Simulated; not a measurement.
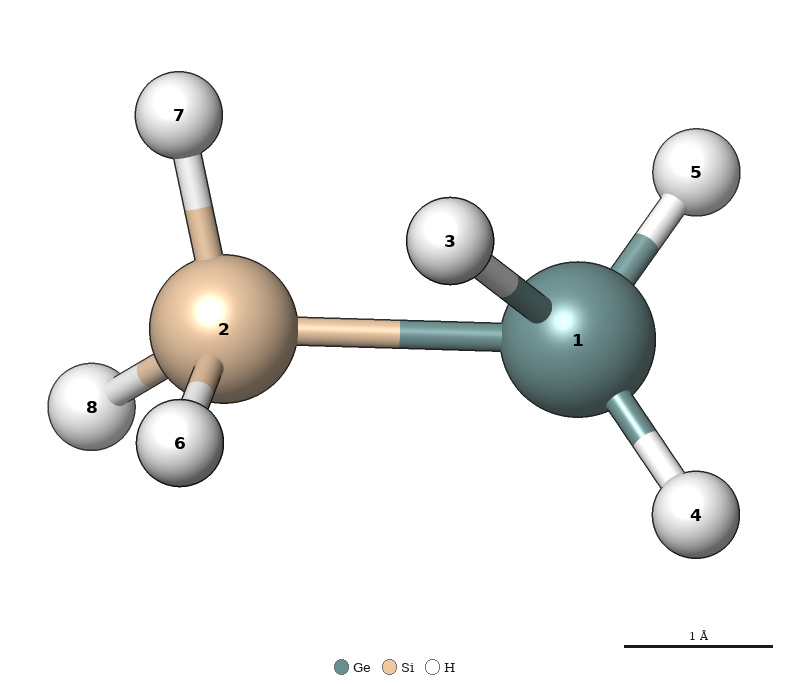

Simulated data, not a measurement (program: the program).

The view is orthographic, and the bar gives the scale. Geometry: start.

Give an XYZ file in the frame of the picture: x to the right, y up, z towards the viewer, origin at the mean of the atomic positions.

```xyz
8
GeH6Si
Ge   1.30  -0.13  -0.27
Si  -1.11  -0.06  -0.12
H    0.43   0.54   1.08
H    2.10  -1.32   0.26
H    2.10   1.00  -0.90
H   -1.40  -0.83   1.12
H   -1.41   1.39   0.04
H   -2.00  -0.59  -1.21
```

Cost: the PBE0-D4/def2-SVP run behind this (8 atoms in its input) took 40 s of wall time on 2 threads of Intel Xeon Platinum 8559C. The host was shared, so the time is rough. The program was a development build.
